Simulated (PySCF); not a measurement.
**C$_{4}$H$_{11}$GaN$_{2}$ (SMILES C=[CH][Ga]([NH]C)[NH]C): density, localisation and related maps**

```xyz
18

C    -1.1454    2.2862   -1.7858
C    -0.0700    1.8660   -1.1351
Ga   -0.0811    0.1961   -0.0164
N     1.4788   -0.5392    0.6148
C     2.8520   -0.1215    0.3582
N    -1.6523   -0.7001    0.3104
C    -1.8608   -1.9519    1.0285
H    -2.0802    1.7427   -1.7451
H    -1.1483    3.1840   -2.3916
H     0.8515    2.4404   -1.2030
H     1.4553   -1.3088    1.2753
H     3.4420   -0.9344   -0.0805
H     3.3551    0.2101    1.2738
H     2.8440    0.7107   -0.3479
H    -2.5299   -0.2050    0.1952
H    -2.2732   -1.7950    2.0328
H    -0.9029   -2.4648    1.1271
H    -2.5435   -2.6092    0.4776
```

Geometry: GFN2-xTB.

All numbers below come from wB97X-D/def2-SVPD, SCF density, gas phase in PySCF 2.14.0.

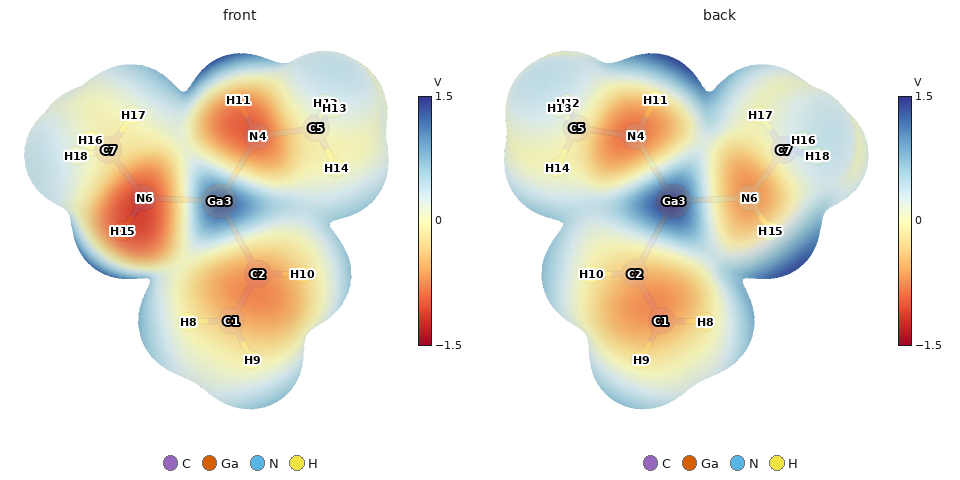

Figure 1. The molecular electrostatic potential painted on the density surface at 0.002 e/bohr³, seen from the front and from behind; red is negative and blue positive.

Q: Which sites attract a positive test charge, and which a negative one?

A: A positive charge is drawn to the negative regions and a negative charge to the positive ones. The most negative region (about −1.1 V) lies over N6, the most positive (about +1.3 V) over Ga3, H11 and H15. N6 is a likely acceptor of a hydrogen bond.

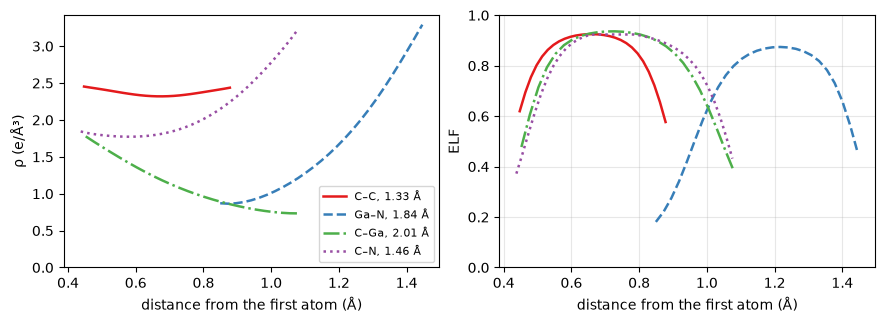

Figure 2. Total electron density and electron localisation function along straight lines between neighbouring atoms. The curves leave out the atomic cores.

Q: What can be read from the curves?

A: C–C (1.33 Å): ρ is about 2.3 e/Å³ halfway; the ELF peaks at about 0.95 between the atoms; a short, multiple covalent bond.
Ga–N (1.84 Å): ρ is about 0.89 e/Å³ halfway; the ELF peaks at about 0.85 in the valence shell of N, 0.6 Å from its nucleus, and is about 0.35 at the midpoint.
C–Ga (2.01 Å): ρ at the midpoint is about 0.75 e/Å³; the ELF peaks at about 0.95 in the valence shell of C, 0.7 Å from its nucleus, and is about 0.65 at the midpoint.
C–N (1.46 Å): the density is about 1.9 e/Å³ at the midpoint; the ELF peaks at about 0.90 between the atoms; localised, covalent bonding.

Timing: the TDDFT wB97X-D/def2-SVPD run behind this (18 atoms in its input) took 2.4 min on one thread of Arm Neoverse N1, with a peak memory of 1.2 GiB. The host was shared with other jobs, which can slow a run.
